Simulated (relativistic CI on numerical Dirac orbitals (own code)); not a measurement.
```
atom Re  Z=75  charge=5  electrons=70
nucleus A=187  rms_radius_fm=5.3698
hamiltonian dirac-coulomb  breit=on  qed=on  c_scale=1
orbitals kli  potential=per-configuration
slater_scale 0.7
correlation none
mixing on
configurations
  [Xe] 4f14 5d2
  [He] 2s2 2p5 3s2 3p6 3d10 4s2 4p6 4d10 4f14 5s2 5p6 5d3
end
absorption L2,3 T=300 lorentz=3.0 gauss=1
crystal_field Oh 10Dq=47650
```

Multiplet model: relativistic Dirac–Coulomb–Breit theory, one configuration a step, Slater integrals scaled by 0.7, 300 K, Voigt broadening (Lorentzian 3 eV, Gaussian 1 eV full widths), computed with a radial Dirac CI code. Dichroism is for the ground state at zero temperature, magnetised by an exchange field of 10 meV on Sz (linear: z less the mean of x and y).

The L₂,₃ X-ray absorption spectrum that results, with the strongest transitions as sticks:

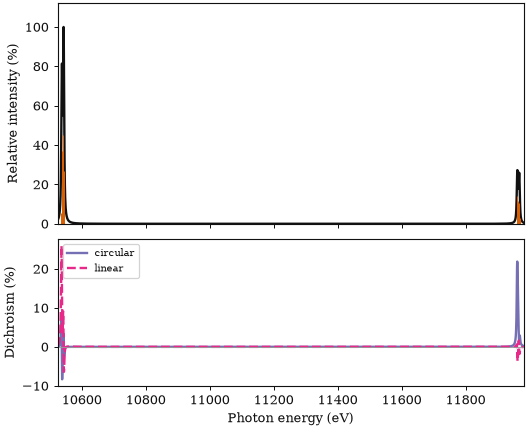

The main maxima lie at 10538.0 eV (81), 10543.0 eV (100), 11962.1 eV (27) and 11967.6 eV (26), heights in % of the largest; the centroid is at 10882.9 eV. The lower edge holds 0.76 of the intensity (branching ratio, edges parted at 11257 eV), and the core spin-orbit splitting of the orbitals is 1450 eV. The ground state has S = 0.96. The circular dichroism (Δm = −1 less Δm = +1) is largest at 11961.5 eV, 22 % of the isotropic maximum; its integrals over the lower and upper edge are 0.002 and 0.038 of the sum over the three polarisations. The magnetised ground state has ⟨Lz⟩ = 0.75 and ⟨Sz⟩ = −0.47.

Caveat: free-ion energies, so absolute edge positions are off by a few eV from solids.
